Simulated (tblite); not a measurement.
## Geometry relaxation, with input and output: C4H9BGeO2 (part 4 of 4)

C4H9BGeO2; GFN2-xTB geometry optimisation, gas phase (tblite 0.8.0). It belongs to a series of runs on one base structure; here: GeH2 inserted into a C-O bond.

Geometry of the input (Å):
```
C  2.8088  0.0791  -0.6181
C  1.8602  -0.4916  0.1509
C  0.4942  0.0258  0.0294
C  -0.5636  -0.8462  0.6849
Ge -2.1136  0.3098  0.9053
O  -2.0163  1.4957  -0.4456
B  -1.1850  0.8655  -1.4775
O  0.1820  0.3942  -1.2549
H  2.5238  0.8888  -1.2975
H  3.8283  -0.2783  -0.5438
H  2.1085  -1.3055  0.8470
H  0.4851  0.9823  0.6288
H  -0.8813  -1.6163  -0.0522
H  -0.2271  -1.3230  1.6150
H  -2.0283  1.1081  2.2370
H  -3.4604  -0.4350  0.7874
H  -1.8222  0.1589  -2.2059
```

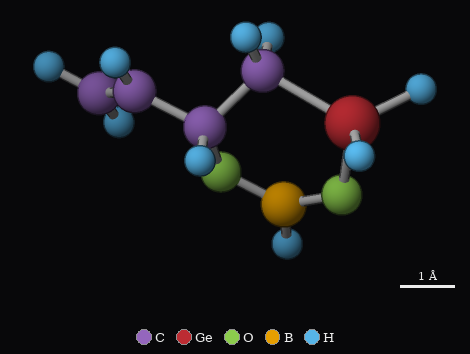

The geometry at step 119 of the log (ball-and-stick view, seen at a tilt).

### Trajectory as extended XYZ, continued
```
17
Properties=species:S:1:pos:R:3:forces:R:3 step=105 energy=-667.29838
C     2.6062   -0.3872   -0.8908    0.0010  -0.0230   0.0310
C     1.9081   -0.2611    0.2212    0.0200   0.0070  -0.0300
C     0.5011    0.2721    0.2648   -0.0070   0.0010  -0.0410
C    -0.4365   -0.7980    0.8586   -0.0160   0.0020  -0.0220
Ge   -2.2635   -0.0150    0.8768   -0.0050   0.0100   0.0330
O    -2.1938    0.9877   -0.5639   -0.0230  -0.0260  -0.0450
B    -1.1103    1.0682   -1.3716   -0.0330   0.0100   0.0220
O     0.1335    0.7034   -1.0285   -0.0370  -0.0040   0.0010
H     2.1832   -0.0889   -1.8349    0.0410  -0.0120   0.0050
H     3.6072   -0.7819   -0.8949    0.0120  -0.0040   0.0020
H     2.3052   -0.5526    1.1831    0.0230  -0.0030   0.0350
H     0.4766    1.1523    0.9344    0.0150  -0.0110   0.0010
H    -0.4247   -1.6867    0.2246    0.0080   0.0140  -0.0490
H    -0.0690   -1.0879    1.8418   -0.0140   0.0320   0.0060
H    -2.5631    0.9488    2.0009   -0.0010  -0.0040   0.0210
H    -3.4269   -0.9449    0.6300    0.0190   0.0080   0.0030
H    -1.2403    1.4838   -2.4616   -0.0030   0.0040   0.0280
17
Properties=species:S:1:pos:R:3:forces:R:3 step=108 energy=-667.30034
C     2.6152   -0.3955   -0.8874   -0.0540  -0.0150  -0.0160
C     1.9132   -0.2519    0.2203    0.0070  -0.0600   0.0000
C     0.5009    0.2711    0.2573   -0.0130  -0.0080   0.0120
C    -0.4362   -0.7993    0.8514   -0.0120  -0.0020   0.0050
Ge   -2.2645   -0.0143    0.8793    0.0060   0.0010   0.0160
O    -2.2029    0.9887   -0.5631    0.0040  -0.0240   0.0000
B    -1.1177    1.0751   -1.3671   -0.0310   0.0060  -0.0090
O     0.1266    0.7023   -1.0328   -0.0060   0.0190  -0.0160
H     2.1903   -0.1235   -1.8402    0.0620   0.0020   0.0480
H     3.6192   -0.7829   -0.8826    0.0000  -0.0010   0.0070
H     2.3107   -0.5320    1.1878   -0.0040   0.0430  -0.0170
H     0.4716    1.1481    0.9309    0.0190   0.0130  -0.0100
H    -0.4264   -1.6891    0.2181    0.0040   0.0300  -0.0330
H    -0.0689   -1.0862    1.8359   -0.0060   0.0140  -0.0050
H    -2.5668    0.9488    2.0070    0.0090  -0.0330  -0.0080
H    -3.4211   -0.9511    0.6268    0.0080   0.0140   0.0180
H    -1.2503    1.5038   -2.4513    0.0060   0.0000   0.0070
17
Properties=species:S:1:pos:R:3:forces:R:3 step=111 energy=-667.30201
C     2.6132   -0.4090   -0.8804    0.0190  -0.0070  -0.0320
C     1.9148   -0.2399    0.2249   -0.0400  -0.0170   0.0390
C     0.4968    0.2715    0.2561    0.0070   0.0050   0.0120
C    -0.4390   -0.8068    0.8392    0.0170   0.0110  -0.0180
Ge   -2.2624   -0.0141    0.8832    0.0210  -0.0220  -0.0280
O    -2.2068    0.9857   -0.5632   -0.0050  -0.0070   0.0230
B    -1.1219    1.0789   -1.3658    0.0130  -0.0210  -0.0090
O     0.1236    0.7054   -1.0343    0.0040   0.0100   0.0140
H     2.1880   -0.1684   -1.8394    0.0030   0.0110  -0.0060
H     3.6246   -0.7778   -0.8708   -0.0090  -0.0150   0.0300
H     2.3250   -0.4791    1.1977   -0.0210   0.0190  -0.0050
H     0.4582    1.1466    0.9326    0.0270  -0.0020  -0.0160
H    -0.4314   -1.6825    0.1857    0.0000   0.0220   0.0100
H    -0.0706   -1.1086    1.8190    0.0020   0.0020  -0.0310
H    -2.5454    0.9428    2.0175   -0.0010   0.0000   0.0080
H    -3.4246   -0.9420    0.6371   -0.0160  -0.0020   0.0170
H    -1.2491    1.5094   -2.4490   -0.0210   0.0130  -0.0080
17
Properties=species:S:1:pos:R:3:forces:R:3 step=113 energy=-667.30252
C     2.6124   -0.4150   -0.8766    0.0210   0.0030  -0.0300
C     1.9144   -0.2366    0.2274   -0.0370   0.0300   0.0000
C     0.4960    0.2720    0.2571   -0.0020   0.0170  -0.0340
C    -0.4393   -0.8093    0.8313    0.0040   0.0130  -0.0080
Ge   -2.2606   -0.0154    0.8838    0.0020  -0.0070   0.0010
O    -2.2073    0.9834   -0.5616    0.0080  -0.0010  -0.0120
B    -1.1227    1.0778   -1.3658    0.0030  -0.0060   0.0130
O     0.1240    0.7087   -1.0333   -0.0020   0.0120   0.0040
H     2.1862   -0.1859   -1.8374   -0.0080   0.0040  -0.0220
H     3.6260   -0.7765   -0.8632   -0.0020  -0.0230   0.0290
H     2.3298   -0.4546    1.2007   -0.0020  -0.0180   0.0570
H     0.4543    1.1445    0.9358    0.0280   0.0090  -0.0100
H    -0.4351   -1.6773    0.1693    0.0060  -0.0060  -0.0030
H    -0.0686   -1.1198    1.8062    0.0070  -0.0170   0.0040
H    -2.5356    0.9444    2.0189    0.0020  -0.0080   0.0040
H    -3.4283   -0.9385    0.6456   -0.0130  -0.0040   0.0130
H    -1.2527    1.5103   -2.4481   -0.0140   0.0040  -0.0040
17
Properties=species:S:1:pos:R:3:forces:R:3 step=116 energy=-667.30327
C     2.6153   -0.4175   -0.8764   -0.0110  -0.0150   0.0310
C     1.9132   -0.2366    0.2258    0.0310   0.0130  -0.0200
C     0.4967    0.2750    0.2529    0.0040   0.0090   0.0170
C    -0.4374   -0.8064    0.8282   -0.0050  -0.0110   0.0140
Ge   -2.2608   -0.0186    0.8826   -0.0230  -0.0040   0.0200
O    -2.2114    0.9795   -0.5626    0.0080  -0.0030  -0.0060
B    -1.1262    1.0793   -1.3648   -0.0080   0.0230  -0.0110
O     0.1223    0.7151   -1.0340    0.0070   0.0100  -0.0240
H     2.1929   -0.1925   -1.8403    0.0010   0.0060  -0.0030
H     3.6269   -0.7846   -0.8544   -0.0050  -0.0090   0.0100
H     2.3257   -0.4518    1.2033   -0.0200  -0.0110  -0.0130
H     0.4627    1.1453    0.9343   -0.0050   0.0250  -0.0060
H    -0.4310   -1.6763    0.1684    0.0040   0.0010  -0.0060
H    -0.0672   -1.1155    1.8042    0.0090  -0.0120  -0.0060
H    -2.5377    0.9411    2.0191    0.0080  -0.0170  -0.0070
H    -3.4306   -0.9421    0.6479    0.0060   0.0010   0.0130
H    -1.2606    1.5188   -2.4441    0.0000  -0.0060  -0.0030
17
Properties=species:S:1:pos:R:3:forces:R:3 step=119 energy=-667.30382
C     2.6158   -0.4207   -0.8736    0.0040  -0.0150   0.0020
C     1.9131   -0.2327    0.2259   -0.0080   0.0060   0.0050
C     0.4974    0.2803    0.2525   -0.0070   0.0040   0.0020
C    -0.4366   -0.8052    0.8244    0.0010   0.0000  -0.0010
Ge   -2.2619   -0.0210    0.8842    0.0080  -0.0020   0.0000
O    -2.2144    0.9716   -0.5659    0.0020   0.0020   0.0010
B    -1.1283    1.0806   -1.3658    0.0040   0.0020   0.0000
O     0.1226    0.7233   -1.0345   -0.0050  -0.0010   0.0060
H     2.1975   -0.1969   -1.8394   -0.0020   0.0040  -0.0080
H     3.6253   -0.7924   -0.8460    0.0120  -0.0100   0.0000
H     2.3220   -0.4467    1.2045   -0.0040  -0.0160   0.0050
H     0.4683    1.1511    0.9337   -0.0360   0.0080   0.0010
H    -0.4305   -1.6706    0.1579    0.0050   0.0130  -0.0040
H    -0.0658   -1.1240    1.7973    0.0140   0.0080  -0.0090
H    -2.5321    0.9385    2.0211    0.0050   0.0000   0.0000
H    -3.4356   -0.9416    0.6594    0.0090  -0.0040   0.0040
H    -1.2637    1.5185   -2.4455   -0.0020   0.0000  -0.0030
17
Properties=species:S:1:pos:R:3:forces:R:3 step=122 energy=-667.30414
C     2.6146   -0.4256   -0.8710    0.0040   0.0100  -0.0150
C     1.9138   -0.2280    0.2282   -0.0220  -0.0060   0.0130
C     0.4971    0.2841    0.2539   -0.0040   0.0080  -0.0090
C    -0.4357   -0.8052    0.8205    0.0090   0.0080  -0.0070
Ge   -2.2607   -0.0212    0.8860    0.0160   0.0010  -0.0080
O    -2.2151    0.9660   -0.5686    0.0000   0.0050   0.0080
B    -1.1280    1.0810   -1.3664   -0.0060  -0.0100   0.0030
O     0.1236    0.7278   -1.0334   -0.0020   0.0050   0.0040
H     2.1948   -0.2025   -1.8370    0.0150  -0.0080   0.0040
H     3.6245   -0.7979   -0.8422   -0.0140  -0.0050  -0.0050
H     2.3231   -0.4416    1.2065   -0.0050  -0.0070   0.0160
H     0.4618    1.1544    0.9362   -0.0160  -0.0060  -0.0040
H    -0.4318   -1.6641    0.1463    0.0040  -0.0010  -0.0130
H    -0.0604   -1.1333    1.7879    0.0070   0.0090   0.0100
H    -2.5286    0.9418    2.0202    0.0080   0.0040   0.0030
H    -3.4351   -0.9420    0.6692    0.0050  -0.0070  -0.0030
H    -1.2649    1.5182   -2.4463    0.0020   0.0010   0.0000
17
Properties=species:S:1:pos:R:3:forces:R:3 step=124 energy=-667.30437
C     2.6151   -0.4260   -0.8697   -0.0040   0.0130  -0.0100
C     1.9118   -0.2295    0.2284    0.0000  -0.0030   0.0080
C     0.4965    0.2871    0.2531    0.0060   0.0010  -0.0020
C    -0.4345   -0.8030    0.8195    0.0060  -0.0010  -0.0020
Ge   -2.2594   -0.0220    0.8853   -0.0030   0.0020   0.0040
O    -2.2169    0.9630   -0.5706   -0.0060   0.0040   0.0140
B    -1.1294    1.0809   -1.3672   -0.0070  -0.0050  -0.0050
O     0.1229    0.7311   -1.0334    0.0060   0.0050  -0.0120
H     2.1993   -0.1974   -1.8364    0.0160  -0.0070   0.0120
H     3.6233   -0.8035   -0.8398   -0.0240  -0.0020  -0.0030
H     2.3178   -0.4515    1.2069   -0.0140   0.0050   0.0000
H     0.4594    1.1569    0.9355    0.0000  -0.0040   0.0000
H    -0.4284   -1.6612    0.1447    0.0020  -0.0100  -0.0080
H    -0.0573   -1.1290    1.7869    0.0000   0.0000   0.0080
H    -2.5258    0.9417    2.0194    0.0080   0.0050   0.0010
H    -3.4339   -0.9442    0.6739    0.0080  -0.0050  -0.0060
H    -1.2676    1.5186   -2.4467    0.0070   0.0000  -0.0010
17
Properties=species:S:1:pos:R:3:forces:R:3 step=127 energy=-667.30452
C     2.6163   -0.4245   -0.8679   -0.0010  -0.0020   0.0070
C     1.9100   -0.2293    0.2285    0.0030   0.0070  -0.0040
C     0.4954    0.2873    0.2503   -0.0030  -0.0030   0.0010
C    -0.4337   -0.8038    0.8177   -0.0050  -0.0050  -0.0010
Ge   -2.2582   -0.0225    0.8860   -0.0020   0.0050   0.0060
O    -2.2164    0.9666   -0.5672   -0.0050  -0.0010   0.0060
B    -1.1315    1.0808   -1.3679    0.0020   0.0000   0.0000
O     0.1215    0.7300   -1.0368    0.0020  -0.0040  -0.0040
H     2.2057   -0.1982   -1.8366   -0.0030   0.0080   0.0000
H     3.6232   -0.8033   -0.8345    0.0020  -0.0100  -0.0010
H     2.3126   -0.4525    1.2080   -0.0080   0.0070  -0.0020
H     0.4564    1.1574    0.9319    0.0020   0.0010   0.0040
H    -0.4277   -1.6623    0.1428    0.0060  -0.0030   0.0050
H    -0.0564   -1.1278    1.7863    0.0000  -0.0030  -0.0100
H    -2.5191    0.9394    2.0226    0.0020   0.0060   0.0040
H    -3.4340   -0.9430    0.6745    0.0070  -0.0030  -0.0060
H    -1.2711    1.5176   -2.4475    0.0030   0.0000  -0.0020
17
Properties=species:S:1:pos:R:3:forces:R:3 step=130 energy=-667.30461
C     2.6166   -0.4251   -0.8657    0.0050  -0.0010   0.0010
C     1.9099   -0.2256    0.2294   -0.0050  -0.0040   0.0020
C     0.4943    0.2873    0.2486   -0.0040   0.0010  -0.0010
C    -0.4338   -0.8056    0.8146   -0.0020   0.0020  -0.0020
Ge   -2.2567   -0.0212    0.8888    0.0050  -0.0010  -0.0050
O    -2.2147    0.9694   -0.5633   -0.0010   0.0010  -0.0040
B    -1.1321    1.0800   -1.3682   -0.0010   0.0030   0.0050
O     0.1212    0.7276   -1.0396   -0.0050  -0.0020   0.0050
H     2.2065   -0.2018   -1.8354   -0.0020   0.0060   0.0000
H     3.6234   -0.8040   -0.8302    0.0040  -0.0070  -0.0020
H     2.3108   -0.4455    1.2102    0.0010   0.0050   0.0020
H     0.4519    1.1574    0.9304    0.0010   0.0010  -0.0020
H    -0.4295   -1.6616    0.1366    0.0030  -0.0040   0.0030
H    -0.0542   -1.1337    1.7807    0.0010  -0.0020  -0.0020
H    -2.5149    0.9405    2.0259    0.0010   0.0040   0.0050
H    -3.4322   -0.9415    0.6753    0.0010  -0.0020  -0.0020
H    -1.2734    1.5154   -2.4481    0.0000  -0.0010  -0.0020
```

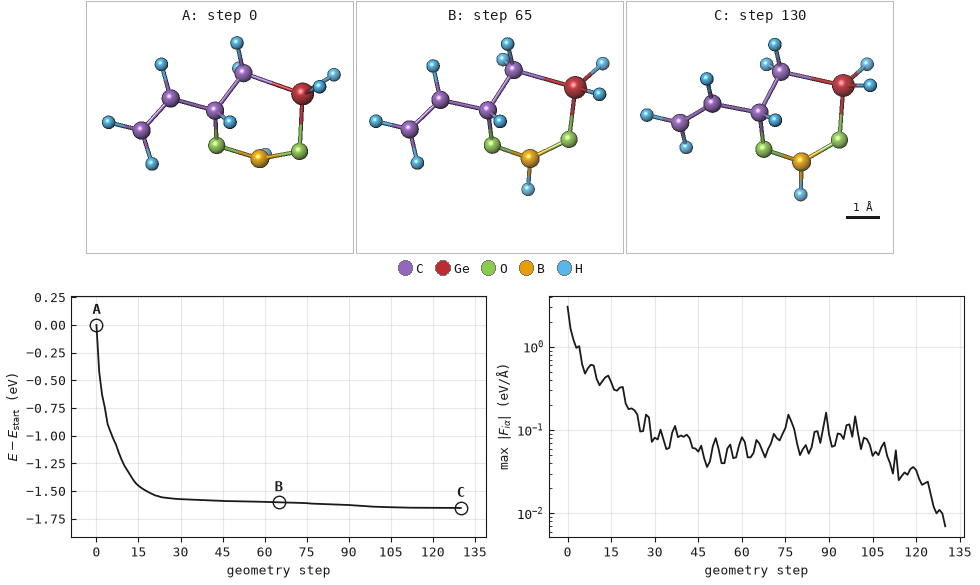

Frames of the relaxation (ball-and-stick view, seen at a tilt) above the curves, on which the letters mark them (steps are counted from 0).

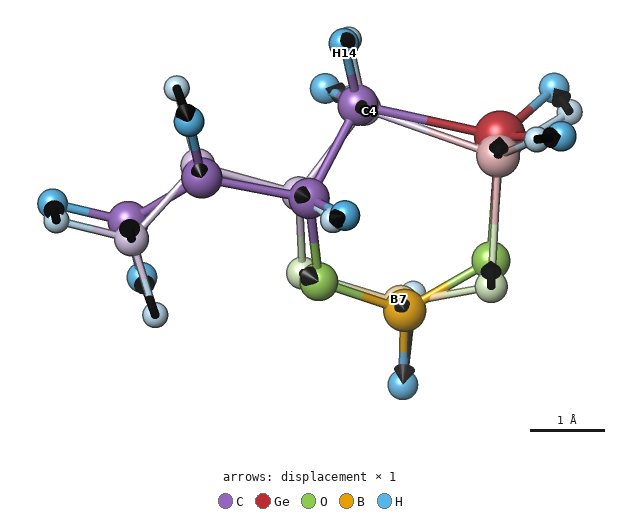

Start (faint) and end (solid) with the displacements as black arrows, at true length (ball-and-stick view, seen at a tilt). The two geometries are laid on each other by the best rigid fit. After 130 geometry steps the energy has fallen by 1.652 eV. Largest force component: 3 eV/Å at the start, 0.007 eV/Å at the end. H17 moves most after the best rigid fit: 1.49 Å. By element the largest moves are H 1.49 Å, C 0.60 Å, O 0.57 Å, Ge 0.36 Å, B 0.25 Å. Distances before and after: B7–O8 1.463 → 1.343 Å, O6–B7 1.467 → 1.354 Å, Ge5–H15 1.555 → 1.511 Å, Ge5–O6 1.800 → 1.758 Å. Among the angles that change: Ge5–O6–B7 106.0° → 123.8°, C3–C2–H11 121.6° → 114.0°, C3–O8–B7 116.2° → 123.5°. (Atoms are counted from 1 in the order of the input.)

Cost: the GFN2-xTB geometry optimisation behind this (17 atoms in its input) needed 0.95 s of wall time on one thread of Arm Neoverse V1, with a peak memory of 0.16 GiB. The host was shared with other jobs, which can slow a run.
